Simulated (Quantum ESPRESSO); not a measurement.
# Carriers in Al3Ga5N8 (alloy, x = 0.625, one random ordering in a cell of 16 atoms, cell built by hand), part 6 of 7

Wanted: the gap, valleys, effective masses and constant-relaxation-time transport of Al3Ga5N8 (alloy, x = 0.625, one random ordering in a cell of 16 atoms, cell built by hand).

Quantum ESPRESSO 7.5; DFT PBEsol, scalar-relativistic, plane waves, GBRV ultrasoft pseudopotentials.

So far, gap on the ground-state mesh (eV): step 2 (a first look on a coarse mesh) 2.49; step 3 (relaxation) 2.51. The relaxed cell has a = 6.301, c = 8.892 Å (conventional setting).

The structure was built from a prototype and need not be the compound's stable phase.

## 7. Effective masses

The curvature is taken from levels at small steps around each extremum, in 13 directions and at two step lengths.

Input file bands.in:

```
&control
  verbosity = 'high'
   calculation = 'bands'
   prefix = 'x'
   outdir = './tmp'
   pseudo_dir = './pseudo'
/
&system
  nbnd = 94
   ibrav = 0
   nat = 16
   ntyp = 3
   ecutwfc = 45.0
   ecutrho = 270.0
   occupations = 'fixed'
/
&electrons
  diago_full_acc = .true.
  diago_thr_init = 1.0d-9
   conv_thr = 1.0d-12
   mixing_beta = 0.7
   electron_maxstep = 100
/
ATOMIC_SPECIES
 Ga     69.7230  Ga.upf
 Al     26.9815  Al.upf
 N      14.0070  N.upf
CELL_PARAMETERS angstrom
    -3.150378907    3.150378907    4.446176798
     3.150378907   -3.150378907    4.446176798
     3.150378907    3.150378907   -4.446176798
ATOMIC_POSITIONS crystal
 Ga     0.250159469   0.250159469   0.500318937
 Ga     0.250159469   0.749840531   0.000000000
 Al     0.250000000   0.750000000   0.500000000
 Al     0.250469822   0.250469822   0.000000000
 Al     0.749530178   0.749530178   0.000000000
 Ga     0.750000000   0.250000000   0.500000000
 Ga     0.749840531   0.250159469   0.000000000
 Ga     0.749840531   0.749840531   0.499681063
 N      0.380135379   0.630090536   0.750044843
 N      0.372568041   0.127645708   0.244922334
 N      0.369909464   0.119954307   0.750044843
 N      0.369909464   0.619864621   0.249955157
 N      0.872354292   0.117276626   0.244922334
 N      0.872354292   0.627431959   0.755077666
 N      0.880045693   0.630090536   0.249955157
 N      0.882723374   0.127645708   0.755077666
K_POINTS crystal
 106
   0.000000000  0.000000000  0.000000000 1
  -0.004011187  0.004011187  0.004011187 1
   0.004011187 -0.004011187  0.004011187 1
   0.005661048  0.005661048 -0.005661048 1
   0.000000000  0.000000000  0.005672675 1
  -0.005672675  0.005672675  0.000000000 1
   0.001166628  0.006839303 -0.001166628 1
  -0.006839303 -0.001166628  0.006839303 1
      [... 98 more points cut here ...]
```

On the command line:

```bash
$ OMP_NUM_THREADS=1 mpirun -n 4 pw.x -nk 4 -in bands.in > bands.out
```

The program printed:

```text
[banners, grids, parts of the stress and lines that vanish by symmetry left out]
[banner, memory and clock lines left out]
Program PWSCF v.7.5

     Atomic positions and unit cell read from directory:
     ./tmp/x.save/

     Message from routine setup:
     using ibrav=0 with symmetry is DISCOURAGED, use correct ibrav instead

     G-vector sticks info

     bravais-lattice index     =            0
     lattice parameter (alat)  =      11.8945  a.u.
     unit-cell volume          =    1191.1567 (a.u.)^3
     number of atoms/cell      =           16
     number of atomic types    =            3
     number of electrons       =       144.00
     number of Kohn-Sham states=           94
     kinetic-energy cutoff     =      45.0000  Ry
     charge density cutoff     =     270.0000  Ry
     Exchange-correlation= SLA  PW   PSX  PSC
                           (   1   4  10   8   0   0   0)

     celldm(1)=  11.894511  celldm(2)=   0.000000  celldm(3)=   0.000000
     celldm(4)=   0.000000  celldm(5)=   0.000000  celldm(6)=   0.000000

     crystal axes: (cart. coord. in units of alat)
               a(1) = (  -0.500513   0.500513   0.706381 )
               a(2) = (   0.500513  -0.500513   0.706381 )
               a(3) = (   0.500513   0.500513  -0.706381 )

     reciprocal axes: (cart. coord. in units 2 pi/alat)
               b(1) = ( -0.000000  0.998976  0.707833 )
               b(2) = (  0.998976 -0.000000  0.707833 )
               b(3) = (  0.998976  0.998976  0.000000 )

     PseudoPot. # 1 for Ga read from file:
     ./pseudo/Ga.upf
     Pseudo is Ultrasoft + core correction, Zval = 19.0
     Using radial grid of  871 points,  6 beta functions with:
                l(1) =   0
                l(2) =   0
                l(3) =   1
                l(4) =   1
                l(5) =   2
                l(6) =   2
     Q(r) pseudized with  8 coefficients,  rinner =    1.250   1.250   1.250
                                                       1.250   1.250

     PseudoPot. # 2 for Al read from file:
     ./pseudo/Al.upf
     Pseudo is Ultrasoft + core correction, Zval =  3.0
     Using radial grid of  893 points,  3 beta functions with:
                l(1) =   0
                l(2) =   1
                l(3) =   2
     Q(r) pseudized with  8 coefficients,  rinner =    0.900   0.900   0.900
                                                       0.900   0.900

     PseudoPot. # 3 for N  read from file:
     ./pseudo/N.upf
     Pseudo is Ultrasoft + core correction, Zval =  5.0
     Using radial grid of  729 points,  4 beta functions with:
                l(1) =   0
                l(2) =   0
                l(3) =   1
                l(4) =   1
     Q(r) pseudized with  8 coefficients,  rinner =    0.900   0.900   0.900

     atomic species   valence    mass     pseudopotential
     Ga               19.00    69.72300     Ga( 1.00)
     Al                3.00    26.98150     Al( 1.00)
     N                 5.00    14.00700     N ( 1.00)

      8 Sym. Ops. (no inversion) found

   Cartesian axes

     site n.     atom                  positions (alat units)
         1        Ga     tau(   1) = (   0.2504160   0.2504160   0.0000000  )
         2        Ga     tau(   2) = (   0.2500967  -0.2500967   0.7063810  )
         3        Al     tau(   3) = (   0.5005127   0.0000000   0.3531905  )
         4        Al     tau(   4) = (   0.0000000  -0.0000000   0.3538543  )
         5        Al     tau(   5) = (  -0.0000000   0.0000000   1.0589078  )
         6        Ga     tau(   6) = (   0.0000000   0.5005127   0.3531905  )
         7        Ga     tau(   7) = (  -0.2500967   0.2500967   0.7063810  )
         8        Ga     tau(   8) = (   0.2500967   0.2500967   0.7063810  )
         9        N      tau(   9) = (   0.5005127   0.2503012   0.1837870  )
        10        N      tau(  10) = (   0.0000000   0.2451735   0.1803330  )
        11        N      tau(  11) = (   0.2503012   0.5005127  -0.1837870  )
        12        N      tau(  12) = (   0.2502114   0.0000000   0.5225940  )
        13        N      tau(  13) = (  -0.2553392   0.5005127   0.5260480  )
        14        N      tau(  14) = (   0.2553392   0.5005127   0.5260480  )
        15        N      tau(  15) = (   0.0000000   0.2502114   0.8901680  )
        16        N      tau(  16) = (   0.0000000   0.7558519   0.1803330  )

   Crystallographic axes

     site n.     atom                  positions (cryst. coord.)
         1        Ga     tau(   1) = (  0.2501595  0.2501595  0.5003189  )
         2        Ga     tau(   2) = (  0.2501595  0.7498405 -0.0000000  )
         3        Al     tau(   3) = (  0.2500000  0.7500000  0.5000000  )
         4        Al     tau(   4) = (  0.2504698  0.2504698  0.0000000  )
         5        Al     tau(   5) = (  0.7495302  0.7495302 -0.0000000  )
         6        Ga     tau(   6) = (  0.7500000  0.2500000  0.5000000  )
         7        Ga     tau(   7) = (  0.7498405  0.2501595  0.0000000  )
         8        Ga     tau(   8) = (  0.7498405  0.7498405  0.4996811  )
         9        N      tau(   9) = (  0.3801354  0.6300905  0.7500448  )
        10        N      tau(  10) = (  0.3725680  0.1276457  0.2449223  )
        11        N      tau(  11) = (  0.3699095  0.1199543  0.7500448  )
        12        N      tau(  12) = (  0.3699095  0.6198646  0.2499552  )
        13        N      tau(  13) = (  0.8723543  0.1172766  0.2449223  )
        14        N      tau(  14) = (  0.8723543  0.6274320  0.7550777  )
        15        N      tau(  15) = (  0.8800457  0.6300905  0.2499552  )
        16        N      tau(  16) = (  0.8827234  0.1276457  0.7550777  )

     number of k points=   106
                       cart. coord. in units 2pi/alat
        k(    1) = (   0.0000000   0.0000000   0.0000000), wk =   0.0188679
        k(    2) = (   0.0080142  -0.0000000  -0.0000000), wk =   0.0188679
        k(    3) = (  -0.0000000   0.0080142   0.0000000), wk =   0.0188679
        [... further k-points left out ...]
        [...]

                       cryst. coord.
        k(    1) = (   0.0000000   0.0000000   0.0000000), wk =   0.0188679
        k(    2) = (  -0.0040112   0.0040112   0.0040112), wk =   0.0188679
        k(    3) = (   0.0040112  -0.0040112   0.0040112), wk =   0.0188679
        [... further k-points left out ...]
        [...]

     Dense  grid:    89199 G-vectors     FFT dimensions: (  64,  64,  64)

     Smooth grid:    48583 G-vectors     FFT dimensions: (  54,  54,  54)

     Dynamical RAM for                 wfc:       8.71 MB

     Dynamical RAM for     wfc (w. buffer):       8.71 MB

     Dynamical RAM for           str. fact:       4.08 MB

     Dynamical RAM for           local pot:       0.00 MB

     Dynamical RAM for          nlocal pot:      16.77 MB

     Dynamical RAM for                qrad:       3.96 MB

     Dynamical RAM for          rho,v,vnew:      10.08 MB

     Dynamical RAM for           G-vectors:       5.47 MB

     Dynamical RAM for          h,s,v(r/c):       1.62 MB

     Dynamical RAM for          <psi|beta>:       0.26 MB

     Dynamical RAM for                 psi:      17.42 MB

     Dynamical RAM for                hpsi:      17.42 MB

     Dynamical RAM for                spsi:      17.42 MB

     Dynamical RAM for      wfcinit/wfcrot:      17.62 MB

     Dynamical RAM for           addusdens:      67.03 MB

     The potential is recalculated from file :
     ./tmp/x.save/charge-density

     Starting wfcs are  104 randomized atomic wfcs

     Band Structure Calculation
     Davidson diagonalization with overlap

     Computing kpt #:     1  of    27 on this pool

     Computing kpt #:     2  of    27 on this pool

     Computing kpt #:     3  of    27 on this pool

     Computing kpt #:     4  of    27 on this pool

     Computing kpt #:     5  of    27 on this pool

     Computing kpt #:     6  of    27 on this pool

     Computing kpt #:     7  of    27 on this pool

     Computing kpt #:     8  of    27 on this pool

     Computing kpt #:     9  of    27 on this pool

     Computing kpt #:    10  of    27 on this pool

     Computing kpt #:    11  of    27 on this pool

     Computing kpt #:    12  of    27 on this pool

     Computing kpt #:    13  of    27 on this pool

     Computing kpt #:    14  of    27 on this pool

[...]
Computing kpt #:    21  of    27 on this pool

     Computing kpt #:    22  of    27 on this pool

     Computing kpt #:    23  of    27 on this pool

     Computing kpt #:    24  of    27 on this pool

     Computing kpt #:    25  of    27 on this pool

     Computing kpt #:    26  of    27 on this pool

     Computing kpt #:    27  of    27 on this pool

     ethr =  1.00E-09,  avg # of iterations = 36.0

     End of band structure calculation

          k = 0.0000 0.0000 0.0000 (  6017 PWs)   bands (ev):

   -82.8769 -82.8762 -82.8760 -82.8760 -82.8709 -82.8702 -82.8699 -82.8699
   -82.8650 -82.8650 -82.8646 -82.8646 -82.8323 -82.8198 -82.8198  -6.2455
    -5.2414  -5.0800  -5.0722  -5.0722  -4.7860  -4.7037  -4.7037  -3.6863
    -3.6863  -3.6684  -3.6673  -3.6351  -3.6220  -3.6019  -3.5863  -3.5863
    -3.5139  -3.4990  -3.4990  -3.4645  -3.4222  -3.4220  -3.4049  -3.4049
    -3.3564  -2.7332  -2.7332  -2.4647  -2.3797  -2.0527  -2.0527  -1.9853
     2.4449   2.4449   2.6511   3.0575   3.2595   3.6563   4.1748   6.9388
     6.9388   6.9672   6.9680   6.9711   6.9711   8.3921   8.3921   8.4269
     8.5101   8.6769   8.6769   8.6985   8.7330   9.3099   9.3933   9.3933
    11.9038  12.6266  12.6266  12.7463  14.3963  14.3963  14.8703  15.6682
    15.7066  16.6008  17.6544  18.3537  18.3537  18.5577  18.6907  19.3880
    19.4636  19.7908  19.8865  20.1658  20.1658  20.2136

          k = 0.0080-0.0000-0.0000 (  6015 PWs)   bands (ev):

   -82.8769 -82.8762 -82.8760 -82.8760 -82.8709 -82.8701 -82.8699 -82.8699
   -82.8650 -82.8650 -82.8646 -82.8646 -82.8324 -82.8198 -82.8197  -6.2454
    -5.2414  -5.0801  -5.0723  -5.0722  -4.7860  -4.7037  -4.7037  -3.6863
[...]
19.4639  19.7912  19.8866  20.1662  20.1663  20.2140

     [... levels at further k-points left out ...]

     [... levels at further points cut ...]
          k = 0.0174-0.0174-0.0174 (  6038 PWs)   bands (ev):

[...]
-3.5139  -3.4990  -3.4990  -3.4649  -3.4223  -3.4221  -3.4052  -3.4051
    -3.3566  -2.7341  -2.7340  -2.4658  -2.3808  -2.0558  -2.0519  -1.9868
     2.4501   2.4503   2.6563   3.0625   3.2635   3.6598   4.1778   6.9359
     6.9363   6.9570   6.9675   6.9697   6.9727   8.3871   8.3880   8.4240
     8.5067   8.6681   8.6706   8.6984   8.7297   9.3027   9.3828   9.3901
    11.9191  12.6338  12.6373  12.7548  14.4043  14.4043  14.8774  15.6734
    15.7132  16.6063  17.6586  18.3377  18.3428  18.5438  18.6757  19.3973
    19.4732  19.7957  19.8927  20.1680  20.1704  20.2178

     XML data file, pseudopotentials, collected wavefunctions
```

Wall time 5.3 min (4 MPI ranks of Arm Neoverse V2, shared host); peak memory 0.15 GiB.

Numbers from this step:

```yaml
gap: 2.510 eV
least_direct_gap_at_the_extrema: 2.510 eV
```

Principal masses from central differences at 0.008 and 0.03 1/Å; none where several bands meet, where no mass tensor could be fitted or where the gap at the point is too small for a parabola; 0.04 and 0.08 1/Å away from Γ, extrapolated to zero step, since the plane-wave count jumps with k. Band extrema:

| band | point | k1 | k2 | k3 | valleys in the zone | degeneracy | E - E_VBM (eV) | direct gap there (eV) | m1 (m_e) | m2 (m_e) | m3 (m_e) | DOS mass of one valley (m_e) | conductivity mass (m_e) | non-parabolicity (1/eV) |
| --- | --- | --- | --- | --- | --- | --- | --- | --- | --- | --- | --- | --- | --- | --- |
| conduction | Γ | 0 | 0 | 0 | 1 | 1 | 2.51 | 2.51 | 0.214 | 0.214 | 0.241 | 0.222 | 0.222 | - |
| valence | Γ | 0 | 0 | 0 | 1 | 2 | 0 | 2.51 | - | - | - | - | - | - |

Cartesian directions of the cell. Directional masses, by row:

```csv
band,point,branch from the edge,offset from the edge (eV),m along 100 (m_e),m along 010 (m_e),m along 001 (m_e),m along 110 (m_e),m along 101 (m_e),m along 011 (m_e),m along 111 (m_e)
conduction,Γ,1,0,0.214,0.214,0.241,0.214,0.227,0.227,0.222
valence,Γ,1,0,9.85,9.85,1.08,1.08,1.94,1.94,1.08
valence,Γ,2,0,0.188,0.188,1.08,0.222,0.322,0.322,0.304
valence,Γ,3,0.0834,1.32,1.32,0.243,1.34,0.408,0.408,0.53
```

The band alignment (eV, zero at the valence-band maximum):

|  | energy (eV) |
| --- | --- |
| conduction Γ | 2.51 |
| valence Γ | 0.00 |
| valence Γ | 0.00 |
| valence Γ | -0.08 |

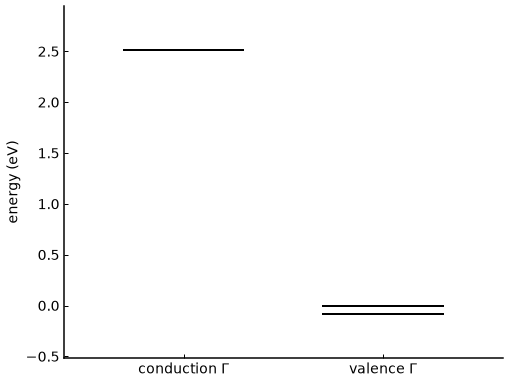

Band alignment.

The refined gap is 2.510 eV, within a few meV of the value on the ground-state mesh.

(Part 6 of 7 ends here.)

[Launcher and loader lines and one remark on files are left out of these logs.]

[Logs are printed without paths, hosts, clocks, repeated set-up lines and the standing remarks that a program may print on its own settings, such as how far it seeks lower states.]

[Hosts, paths, dates, database ids (printed as entryN), source tags and the programs' standing remarks are cut or masked in the printed files.]
